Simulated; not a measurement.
**H₃NSi₂: density, localisation and related maps**

| atom | x (Å) | y (Å) | z (Å) |
| --- | --- | --- | --- |
| N | -1.0001 | 0.4104 | -0.2928 |
| Si | 0.1884 | 0.1768 | 0.6459 |
| Si | 1.8119 | -0.1666 | 2.2153 |
| H | -1.6840 | 0.5594 | -1.0027 |
| H | 2.4203 | 0.9390 | 1.3391 |
| H | 2.1489 | -1.2223 | 1.1518 |

Geometry: PBE0-D4/def2-TZVP.

Computed with RKS PBE0-D4/def2-TZVPP.

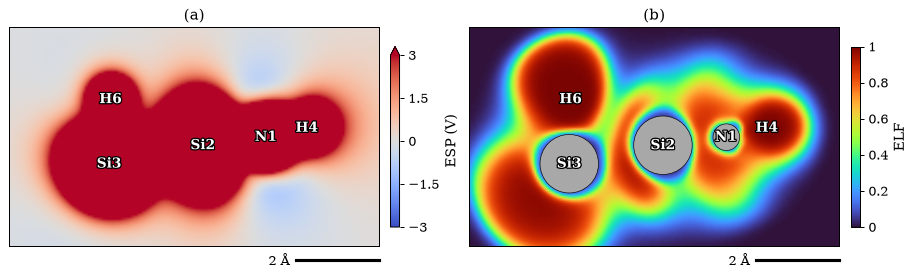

Figure 1. (a) electrostatic potential; (b) electron localisation function on the plane of atoms Si2, Si3 and H6. Grey discs cover the atomic cores in the ELF map.

**Read the bonding off the picture.**

The section cuts through N, Si and H sites.
Si–N (1.53 Å): the ELF peaks at about 0.80 between the atoms (a polar covalent bond).
Si–Si (2.28 Å): the ELF peaks at about 0.85 between the atoms: a covalent bond.
N–H (1.00 Å): the ELF climbs to about 1 towards the hydrogen, as it does in any bond to H; an ordinary covalent bond to hydrogen.
Si–H (1.54 Å): the ELF climbs to about 1 towards the hydrogen.
The ELF also peaks beside Si3, away from the bonds: lone-pair regions.
In this plane, outside the dense part of the molecule, the potential is most negative (−0.8 V) near N1.

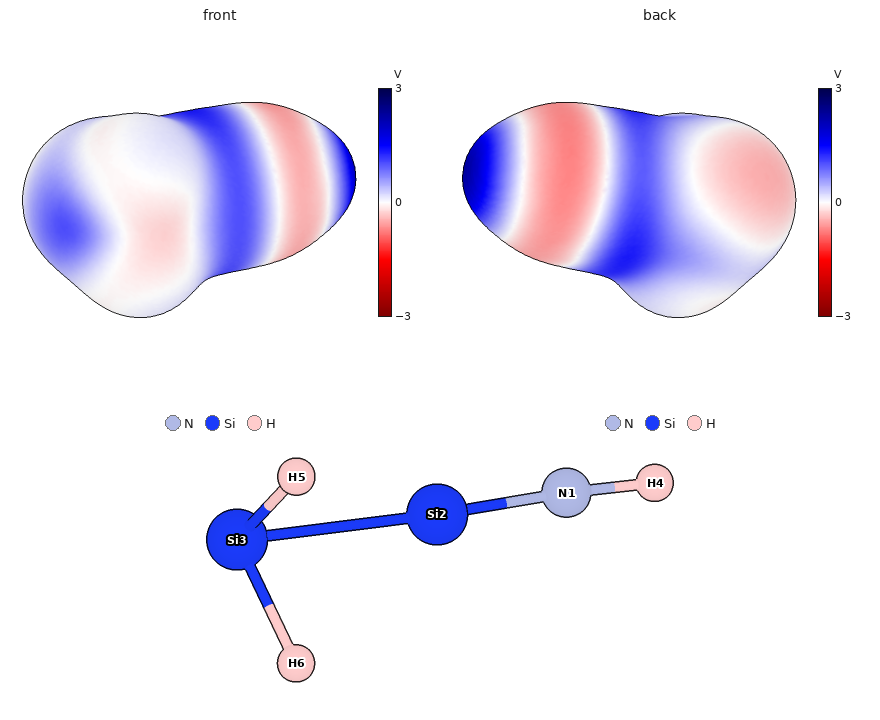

Figure 2. The molecular electrostatic potential painted on the density surface at 0.002 e/bohr³, seen from the front and from behind; red is negative and blue positive. The bare structure is drawn below in the same view.

**Which sites attract a positive test charge, and which a negative one?**

A positive charge is drawn to the negative regions and a negative charge to the positive ones. The most negative region (about −0.7 V, or −16 kcal/mol for a unit charge) lies over N1, the most positive (about +2.2 V, or +51 kcal/mol for a unit charge) over H4.

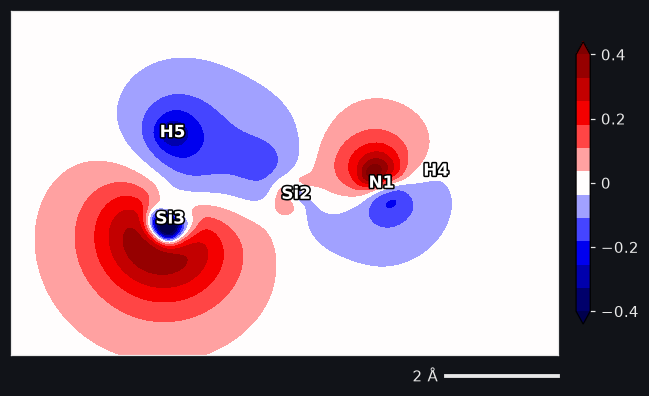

Figure 3. One frontier orbital on the plane of atoms Si2, Si3 and H5 (values in Å⁻³ᐟ²; the overall sign is arbitrary).

**Which orbital is it: HOMO or LUMO?**

The HOMO, at −7.06 eV. By Hirshfeld shares it lies mainly on Si3 (about 65 %), Si2 (about 10 %), N1 (about 10 %), H5 (about 5 %) and H6 (about 5 %).

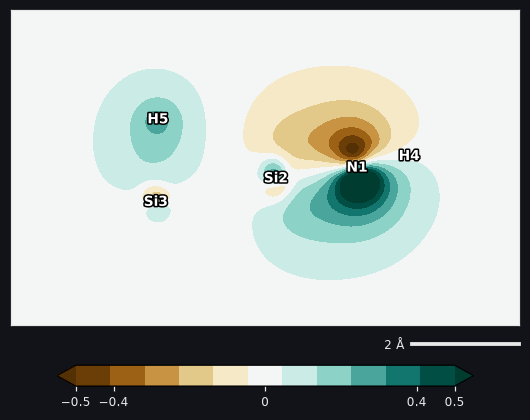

Figure 4. The HOMO−1 on the plane of atoms Si2, Si3 and H5 (values in Å⁻³ᐟ²; the overall sign is arbitrary).

**What is the character of this orbital?**

Its weight (Hirshfeld) is mainly on N1 (about 60 %) and Si2 (about 25 %). Its energy is −8.40 eV.

Timing: the PBE0-D4/def2-TZVPP run behind this (6 atoms in its input) took 1.8 s on 2 threads of Arm Neoverse V1. Command: `dft run in.yaml --threads 2 --pin off --events-out ev --progress --plain --max-ram 4352MiB`. The host was shared with other jobs. The program was a development build.
